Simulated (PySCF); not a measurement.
# MoOF2: relaxation and vibrations of the singlet

Aim: relax MoOF2 as a singlet from a T-shaped (ligand arrangement 1) start, check by its vibrations whether the end is a minimum, and collect its spectrum and constants.

The runs use PySCF 2.14.0; PBE0, basis Mo def2-TZVP with ECP28, O def2-TZVP, F def2-TZVP, scalar-relativistic core potentials, no spin–orbit coupling, density fitting.

### Step 1. Where the work starts

4 atoms, charge 0, spin multiplicity 1.

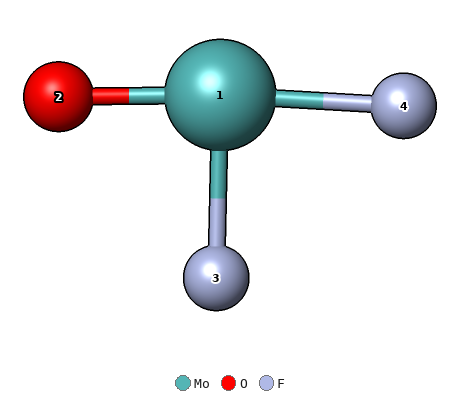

As it starts; molybdenum teal, oxygen red, fluorine light blue; atoms are numbered from 1 in the order of the file.

Coordinates in bohr (charge 0 multiplicity 1):
```
Mo    0.0000    0.0000    0.0000
O    -3.3616    0.0000    0.1174
F     0.0000    0.0000    3.8172
F     3.8150    0.0000    0.1332
```

### Step 2. The SCF at the typed geometry

One driver script runs all steps and calls PySCF; scf.py shows how it sets up the SCF of each step. The optimiser is the driver's own. After this first run the driver tries any further starts and a stability analysis.

Input file scf.py:

```python
from pyscf import gto, scf, dft
mol = gto.M(atom='''
Mo     0.000000     0.000000     0.000000
O     -1.778900     0.000000     0.062100
F      0.000000     0.000000     2.020000
F      2.018800     0.000000     0.070500''',
    basis={'Mo': 'def2-TZVP', 'O': 'def2-TZVP', 'F': 'def2-TZVP'},
    ecp={'Mo': 'def2-TZVP'},
    charge=0, spin=0)
mf = dft.RKS(mol, xc='PBE0')
mf.grids.atom_grid = (50, 194)
aux = {'Mo': 'def2-universal-JKFIT', 'O': 'def2-universal-JKFIT', 'F': 'def2-universal-JKFIT'}
mf = mf.density_fit(auxbasis=aux)
mf.conv_tol = 1e-08
mf.diis_space = 10
mf.max_cycle = 60
mf.init_guess = 'minao'
mf.verbose = 4
mf.kernel()
```

Run with:

```sh
$ OMP_NUM_THREADS=4 python axn.py task.json out
```

Output:

```text
init E= -336.216994548915
  HOMO = -0.420373666022439  LUMO = -0.408923584194979  gap/eV = 0.31157
cycle= 1 E= -342.58173821519  delta_E= -6.36  |g|=  1.4  |ddm|=  3.8
  HOMO = -0.171217654280469  LUMO = -0.153685841541116  gap/eV = 0.47706
cycle= 2 E= -333.349922996238  delta_E= 9.23  |g|= 6.48  |ddm|= 3.69
  HOMO = -0.230576637061521  LUMO = -0.147599465928174  gap/eV = 2.25792
cycle= 3 E= -342.789292442719  delta_E= -9.44  |g|= 0.987  |ddm|= 3.39
  HOMO = -0.258988034578074  LUMO = -0.183375065753555  gap/eV = 2.05753
cycle= 4 E= -342.913413422442  delta_E= -0.124  |g|= 0.515  |ddm|= 0.654
  HOMO = -0.291543111035885  LUMO = -0.199248361108328  gap/eV = 2.51147
cycle= 5 E= -342.952219029251  delta_E= -0.0388  |g|= 0.104  |ddm|= 0.23
  HOMO = -0.277721294015578  LUMO = -0.184745410145638  gap/eV = 2.53000
cycle= 6 E= -342.953812787411  delta_E= -0.00159  |g|= 0.061  |ddm|= 0.0658
  HOMO = -0.276848663720369  LUMO = -0.184394840251237  gap/eV = 2.51580
cycle= 7 E= -342.954267351722  delta_E= -0.000455  |g|= 0.0386  |ddm|= 0.0344
  HOMO = -0.278969575938316  LUMO = -0.185269136302139  gap/eV = 2.54972
cycle= 8 E= -342.954529403648  delta_E= -0.000262  |g|= 0.00708  |ddm|= 0.0208
  HOMO = -0.278672554989342  LUMO = -0.185014816013155  gap/eV = 2.54856
cycle= 9 E= -342.954540381693  delta_E= -1.1e-05  |g|= 0.00134  |ddm|= 0.00444
  HOMO = -0.278723862060499  LUMO = -0.185084614771046  gap/eV = 2.54805
cycle= 10 E= -342.954541314965  delta_E= -9.33e-07  |g|= 0.000414  |ddm|= 0.00212
  HOMO = -0.278764073354047  LUMO = -0.185120158019394  gap/eV = 2.54818
cycle= 11 E= -342.954541667252  delta_E= -3.52e-07  |g|= 0.000196  |ddm|= 0.00207
  HOMO = -0.278765429243066  LUMO = -0.185118406933498  gap/eV = 2.54827
cycle= 12 E= -342.954541708898  delta_E= -4.16e-08  |g|= 3.66e-05  |ddm|= 0.000825
  HOMO = -0.278762579187099  LUMO = -0.185116333117616  gap/eV = 2.54824
cycle= 13 E= -342.954541709706  delta_E= -8.08e-10  |g|= 8.72e-06  |ddm|= 9.6e-05
  HOMO = -0.27876114303465  LUMO = -0.185115259412939  gap/eV = 2.54823
Extra cycle  E= -342.954541709595  delta_E= 1.11e-10  |g|= 2.86e-05  |ddm|= 2.09e-05
converged SCF energy = -342.954541709595
```

This step, with its further starts and checks, took 14 s on 4 threads of Arm Neoverse N1, shared host.

Energies from each starting density:

```
                      start  energy (Eh)
    the minimal-basis guess  -342.954542
a thermally smeared density  -342.954542
      a smeared PBE density  -342.954542
```

No lower closed-shell solution turned up from the other starts or in the test of internal stability.

### Step 3. T-shaped (ligand arrangement 1) start, singlet: relaxation

The program finds Cs symmetry in the start, which this walk keeps. The walk stops when the largest gradient is under 0.0003 Eh/bohr and the energy has settled too.

Edit scf.py of step 2 so:

```diff
@@ -3,4 +3,4 @@
-Mo     0.000000     0.000000     0.000000
-O     -1.778900     0.000000     0.062100
-F      0.000000     0.000000     2.020000
-F      2.018800     0.000000     0.070500''',
+Mo    -0.065180     0.000000    -0.268007
+O     -1.844080     0.000000    -0.205907
+F     -0.065180     0.000000     1.751993
+F      1.953620     0.000000    -0.197507''',
@@ -17 +16,0 @@
-mf.init_guess = 'minao'
```

The optimiser's trace:

```
step  energy (Eh)  change (kJ/mol)  largest symmetric gradient (Eh/bohr)
   0  -342.954542             0.00                               0.11170
   1  -342.990140           -93.46                               0.04141
   2  -343.002911          -126.99                               0.02648
   3  -343.009594          -144.54                               0.06864
   4  -343.015206          -159.27                               0.03278
   5  -343.018641          -168.29                               0.00332
   6  -343.019088          -169.47                               0.01243
   7  -343.019262          -169.92                               0.00221
   8  -343.019303          -170.03                               0.00080
   9  -343.019319          -170.07                               0.00041
  10  -343.019320          -170.07                               0.00011
```

The walk took 31 s.

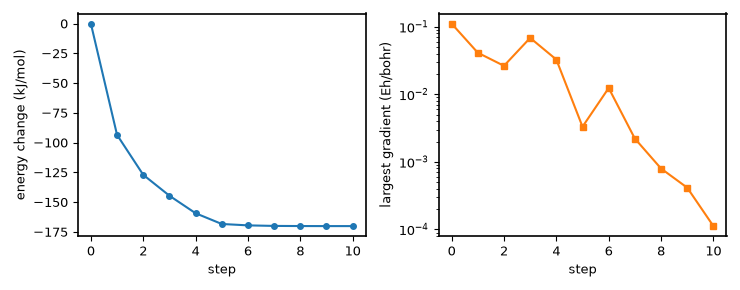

Energy and largest gradient along the walk.

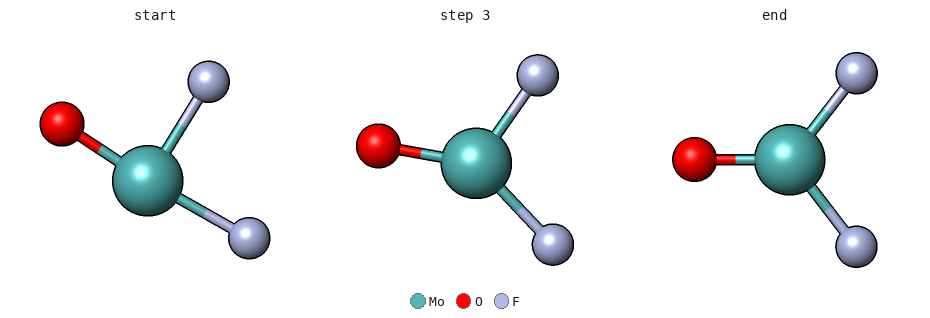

Start and end of the relaxation, with a step between.

End point (C2v, 10 steps, 170.1 kJ/mol gained): Mo–F 1.901 Å (×2), Mo–O 1.648 Å; F–Mo–F 105.0°, F–Mo–O 127.5° (×2).

### Step 4. Is it a minimum? Harmonic modes

On the finer grid the gradient is checked again; gradients at displacements of ±0.02 bohr then give force constants and infrared intensities.

Edit scf.py of step 3 so:

```diff
@@ -3,4 +3,4 @@
-Mo    -0.065180     0.000000    -0.268007
-O     -1.844080     0.000000    -0.205907
-F     -0.065180     0.000000     1.751993
-F      1.953620     0.000000    -0.197507''',
+Mo    -0.098623     0.000000    -0.060266
+O     -1.504665     0.000000    -0.919466
+F      0.101985     0.000000     1.829805
+F      1.674807     0.000000    -0.744049''',
@@ -11 +11 @@
-mf.grids.atom_grid = (50, 194)
+mf.grids.atom_grid = (75, 302)
@@ -14 +14 @@
-mf.conv_tol = 1e-08
+mf.conv_tol = 1e-10
```

This SCF starts from the last density.

Log of the central SCF (cycles and frontier levels):

```text
init E= -343.01920354178
  HOMO = -0.238365652279487  LUMO = -0.161084019477094  gap/eV = 2.10294
cycle= 1 E= -343.019203541768  delta_E= 1.27e-11  |g|= 8.9e-06  |ddm|= 4.86e-06
  HOMO = -0.238364407893307  LUMO = -0.161083236391473  gap/eV = 2.10293
Extra cycle  E= -343.019203541632  delta_E= 1.36e-10  |g|= 2.86e-05  |ddm|= 1.54e-05
converged SCF energy = -343.019203541632
```

The whole step took 58 s.

Geometry: C2v; Mo–F 1.901 Å (×2), Mo–O 1.648 Å; F–Mo–F 105.0°, F–Mo–O 127.5° (×2).

Modes, for the most abundant isotopes:

```json
{"symmetry": "b2", "ω (cm⁻¹)": "169", "IR (km/mol)": "23.2", "μ (u)": "19.10"}
{"symmetry": "b1", "ω (cm⁻¹)": "170", "IR (km/mol)": "49.8", "μ (u)": "24.00"}
{"symmetry": "a1", "ω (cm⁻¹)": "177", "IR (km/mol)": "6.3", "μ (u)": "20.66"}
{"symmetry": "b2", "ω (cm⁻¹)": "614", "IR (km/mol)": "213", "μ (u)": "22.60"}
{"symmetry": "a1", "ω (cm⁻¹)": "657", "IR (km/mol)": "109", "μ (u)": "20.77"}
{"symmetry": "a1", "ω (cm⁻¹)": "1094", "IR (km/mol)": "221", "μ (u)": "18.14"}
```

No imaginary mode, so this is a minimum.

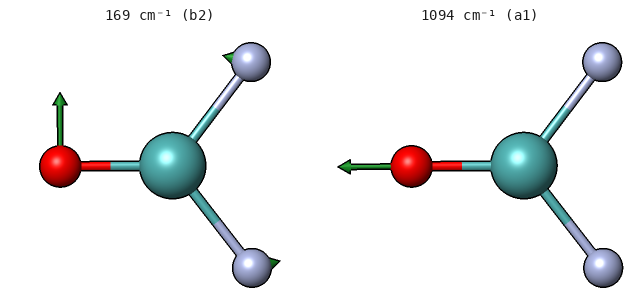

How the atoms move in 2 of the modes.

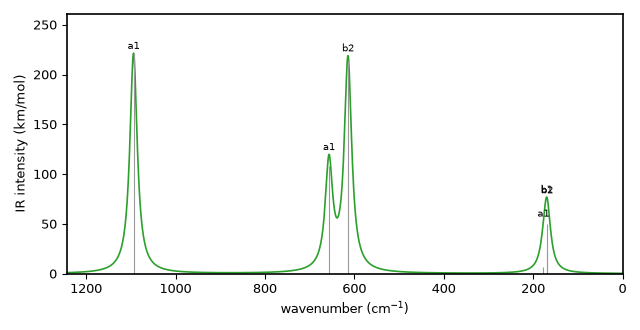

The harmonic infrared spectrum (widths in cm⁻¹). Lines are broadened to a width of 20 cm⁻¹ (Lorentzian).

Constants and moments:

```
Dipole moment                                                   : 1.06 D
Highest occupied level                                          : -6.49 eV
Lowest empty level                                              : -4.38 eV
Rotational constants                                            : 0.195, 0.1828, 0.09436 cm⁻¹
Zero-point energy                                               : 17.2 kJ/mol
Principal polarisabilities                                      : 21.2, 34.7, 40.8 bohr³
Atomisation energy without zero-point energy                    : 1428 kJ/mol
Principal traceless quadrupole moments about the centre of mass : -6.24, -5.95, 12.19 D Å
Entropy at 298.15 K and 1 bar                                   : 307.1 J/(mol K)
Heat capacity Cp at 298.15 K                                    : 66.0 J/(mol K)
Enthalpy at 298.15 K above 0 K                                  : 15.50 kJ/mol
Rotational symmetry number                                      : 2
```

Charges (e) and bond orders:

| atom | Mulliken | Löwdin | polar tensor | Mayer order to Mo1 |
| --- | --- | --- | --- | --- |
| Mo1 | 1.55 | 0.90 | 2.37 | – |
| O2 | -0.53 | -0.24 | -0.83 | 2.08 |
| F3,4 | -0.51 | -0.33 | -0.77 | 0.73 |

Mulliken populations on Mo1 (outside its core potential): s 2.09, p 6.19, d 4.10, f 0.07.

### Step 5. A spin-polarised start

A stability analysis found the closed shell of the lowest minimum unstable towards spin polarisation, so the unrestricted solution is followed.

The program finds C2v symmetry in the start, which may break. Threshold on the gradient: 0.0003 Eh/bohr, with a further test on the energy change.

Edit scf.py of step 4 so:

```diff
@@ -3,4 +3,4 @@
-Mo    -0.098623     0.000000    -0.060266
-O     -1.504665     0.000000    -0.919466
-F      0.101985     0.000000     1.829805
-F      1.674807     0.000000    -0.744049''',
+Mo    -0.098843     0.000000    -0.060401
+O     -1.504886     0.000000    -0.919601
+F      0.101765     0.000000     1.829670
+F      1.674586     0.000000    -0.744183''',
@@ -10,2 +10,2 @@
-mf = dft.RKS(mol, xc='PBE0')
-mf.grids.atom_grid = (75, 302)
+mf = dft.UKS(mol, xc='PBE0')
+mf.grids.atom_grid = (50, 194)
@@ -14 +14 @@
-mf.conv_tol = 1e-10
+mf.conv_tol = 1e-08
```

The optimiser's trace:

```
step  energy (Eh)  change (kJ/mol)  largest gradient (Eh/bohr)
   0  -343.061303             0.00                     0.02492
   1  -343.063299            -5.24                     0.00623
   2  -343.063903            -6.83                     0.00249
   3  -343.064072            -7.27                     0.00082
   4  -343.064070            -7.26                     0.00038
   5  -343.064070            -7.27                     0.00081
   6  -343.064073            -7.27                     0.00030
   7  -343.064072            -7.27                     0.00002
```

The walk took 38 s.

Geometry (Å) and forces (eV/Å) at some steps:

```
step 0
Mo  -0.099   0.000  -0.060   1.282   0.000   0.783
O   -1.505   0.000  -0.920  -0.054   0.000  -0.034
F    0.102   0.000   1.830  -0.382   0.000  -0.756
F    1.675   0.000  -0.744  -0.845   0.000   0.008
step 1
Mo  -0.071   0.000  -0.043   0.320   0.000   0.188
O   -1.479   0.000  -0.904  -0.032   0.000  -0.021
F    0.070   0.000   1.821  -0.204   0.000   0.009
F    1.652   0.000  -0.769  -0.084   0.000  -0.176
step 4
Mo  -0.029  -0.005  -0.019  -0.014   0.018  -0.011
O   -1.437   0.002  -0.877   0.022  -0.007   0.008
F   -0.007   0.002   1.851  -0.006  -0.004  -0.007
F    1.646   0.002  -0.850  -0.002  -0.007   0.009
step 7
Mo  -0.030   0.000  -0.019   0.001   0.000   0.000
O   -1.437   0.000  -0.877   0.002   0.000  -0.005
F   -0.006   0.000   1.851  -0.006   0.000  -0.001
F    1.646   0.000  -0.850   0.003   0.000   0.006
```

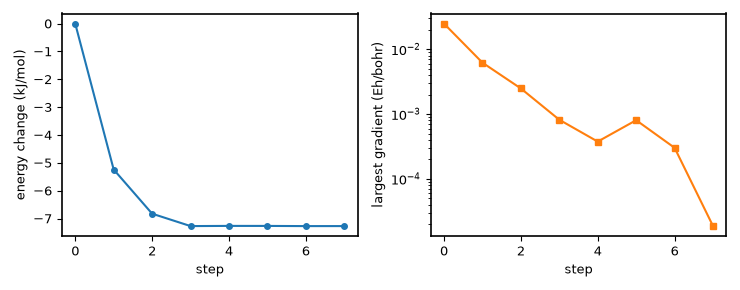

Energy and largest gradient along the walk.

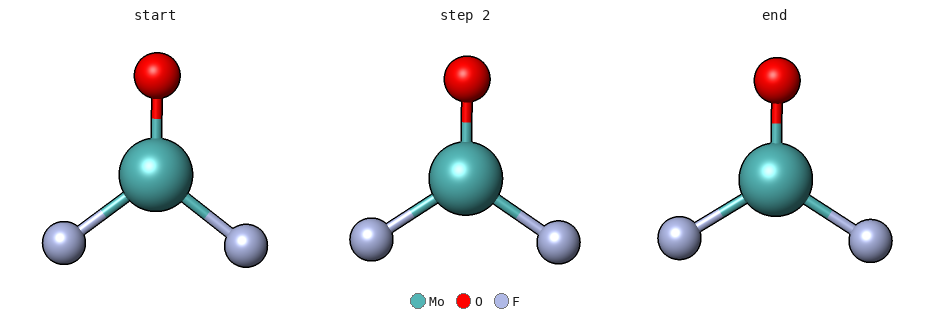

Start and end of the relaxation, with a step between.

It settles in C2v symmetry, 7.3 kJ/mol below the start, after 7 steps: Mo–F 1.870 Å (×2), Mo–O 1.648 Å; F–Mo–F 115.7°, F–Mo–O 122.2° (×2).

### Step 6. Frequencies

As before: finer grid, then central differences.

Edit scf.py of step 5 so:

```diff
@@ -3,4 +3,4 @@
-Mo    -0.098843     0.000000    -0.060401
-O     -1.504886     0.000000    -0.919601
-F      0.101765     0.000000     1.829670
-F      1.674586     0.000000    -0.744183''',
+Mo    -0.062463     0.000000    -0.038171
+O     -1.468862     0.000001    -0.897608
+F     -0.043959    -0.000000     1.831725
+F      1.609951    -0.000001    -0.874762''',
@@ -11 +11 @@
-mf.grids.atom_grid = (50, 194)
+mf.grids.atom_grid = (75, 302)
@@ -14 +14 @@
-mf.conv_tol = 1e-08
+mf.conv_tol = 1e-10
```

Log of the central SCF (cycles and frontier levels):

```text
init E= -343.064146898243
[... the frontier-level lines of each cycle are left out ...]
cycle= 1 E= -343.064146898284  delta_E= -4.07e-11  |g|= 5.3e-06  |ddm|= 1.27e-05
Extra cycle  E= -343.064146898306  delta_E= -2.26e-11  |g|= 1.05e-05  |ddm|= 1.43e-05
converged SCF energy = -343.064146898306  <S^2> = 1.0029922  2S+1 = 2.2387427
```

The whole step took 2.5 min on 4 threads of Arm Neoverse N1, shared host.

Geometry: C2v; Mo–F 1.870 Å (×2), Mo–O 1.648 Å; F–Mo–F 116.0°, F–Mo–O 122.0° (×2).

Harmonic modes (main isotopes):

```json
{"symmetry": "b1", "ω (cm⁻¹)": "149", "IR (km/mol)": "25.5", "μ (u)": "24.50"}
{"symmetry": "a1", "ω (cm⁻¹)": "168", "IR (km/mol)": "8.7", "μ (u)": "21.12"}
{"symmetry": "b2", "ω (cm⁻¹)": "212", "IR (km/mol)": "16.2", "μ (u)": "18.64"}
{"symmetry": "a1", "ω (cm⁻¹)": "663", "IR (km/mol)": "90.3", "μ (u)": "20.36"}
{"symmetry": "b2", "ω (cm⁻¹)": "673", "IR (km/mol)": "201", "μ (u)": "23.34"}
{"symmetry": "a1", "ω (cm⁻¹)": "1096", "IR (km/mol)": "190", "μ (u)": "18.11"}
```

No imaginary mode, so this is a minimum.

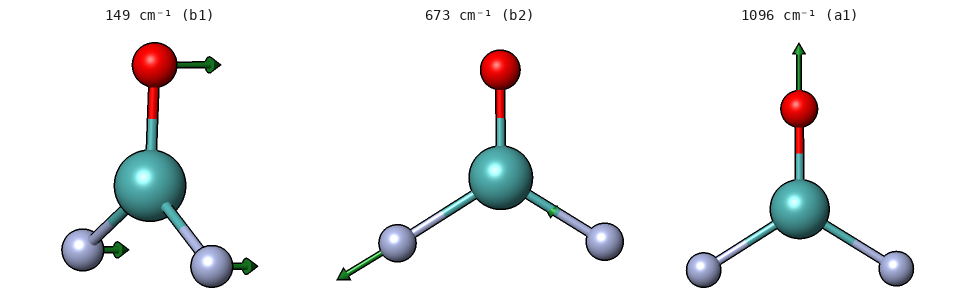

How the atoms move in 3 of the modes.

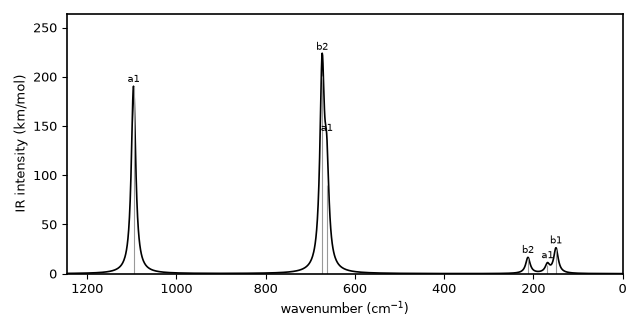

The harmonic infrared spectrum (widths in cm⁻¹). Lines are broadened to a width of 12 cm⁻¹ (Lorentzian).

Properties at this point:

```
Dipole moment                                                   : 0.13 D
Highest occupied level                                          : -7.27 eV
Lowest empty level                                              : -3.77 eV
Rotational constants                                            : 0.2109, 0.1764, 0.09606 cm⁻¹
Zero-point energy                                               : 17.7 kJ/mol
Principal polarisabilities                                      : 32.3, 33.7, 40.5 bohr³
Atomisation energy without zero-point energy                    : 1546 kJ/mol
Principal traceless quadrupole moments about the centre of mass : -4.81, -3.41, 8.22 D Å
Entropy at 298.15 K and 1 bar                                   : 306.1 J/(mol K)
Heat capacity Cp at 298.15 K                                    : 65.4 J/(mol K)
Enthalpy at 298.15 K above 0 K                                  : 15.37 kJ/mol
Rotational symmetry number                                      : 2
Spin squared ⟨S²⟩                                               : 1.003
```

Charges (e) and bond orders:

```json
{"atom": "Mo1", "Mulliken": "1.51", "Löwdin": "0.84", "polar tensor": "2.13", "spin (Mulliken)": "0.04", "Mayer order to Mo1": "–"}
{"atom": "O2", "Mulliken": "-0.52", "Löwdin": "-0.25", "polar tensor": "-0.76", "spin (Mulliken)": "0.05", "Mayer order to Mo1": "2.10"}
{"atom": "F3,4", "Mulliken": "-0.49", "Löwdin": "-0.30", "polar tensor": "-0.69", "spin (Mulliken)": "-0.04", "Mayer order to Mo1": "0.79"}
```

Outer orbital energies (eV). α occupied: -13.20, -12.51, -12.34, -12.01, -11.44, -11.34, -10.93, -7.58; empty: -3.03, -2.77, -1.20, -0.53. β occupied: -13.15, -13.00, -12.78, -12.04, -11.56, -11.26, -10.91, -7.27; empty: -3.77, -2.73, -1.16, -0.66.

Mulliken populations on Mo1 (outside its core potential): s 2.30, p 6.18, d 3.95, f 0.07.

### Step 7. All stationary points

| spin | group | bonds | imaginary modes (cm⁻¹) | ΔE (kJ/mol) | with zero-point energy |
| --- | --- | --- | --- | --- | --- |
| broken-symmetry (Ms = 0) | C2v | Mo–F 1.870 Å (×2), Mo–O 1.648 Å | none | 0.0 | 0.0 |
| singlet | C2v | Mo–F 1.901 Å (×2), Mo–O 1.648 Å | none | 118.0 | 117.5 |

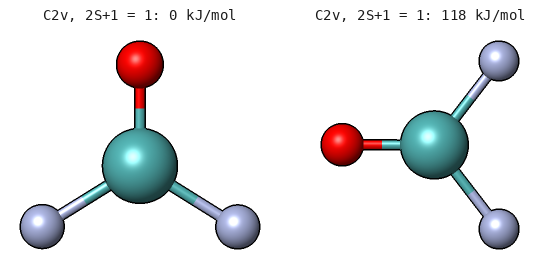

The points, lowest first (molybdenum teal, oxygen red, fluorine light blue).

### Step 8. Outcome

| quantity | value |
| --- | --- |
| minimum | broken-symmetry (Ms = 0), C2v |
| geometry | Mo–F 1.870 Å (×2), Mo–O 1.648 Å; F–Mo–F 116.0°, F–Mo–O 122.0° (×2) |
| wavenumbers (cm⁻¹) | 149 (b1), 168 (a1), 212 (b2), 663 (a1), 673 (b2), 1096 (a1) |
| dipole moment | 0.13 D |
| highest occupied, lowest empty level (either spin) | -7.27, -3.77 eV |
| polar-tensor charge of Mo1 | +2.13 e |
| zero-point energy | 17.7 kJ/mol |
| entropy at 298.15 K | 306.1 J/(mol K) |
| atomisation energy (no zero-point energy) | 1546 kJ/mol |
| ⟨S²⟩ | 1.003 |

What this shows: The T-shaped (ligand arrangement 1) start (Cs) ends in a minimum of C2v symmetry. The determinant is spin-contaminated (⟨S²⟩ = 1.00 against 0.00), so it is no pure spin state. The strongest infrared band lies at 673 cm⁻¹ (b2, stretch). Only this shape and spin were tried, so other structures or states may lie lower. The determinant is spin-contaminated (⟨S²⟩ = 1.00, pure value 0.00).

The search up to here took 5 min.
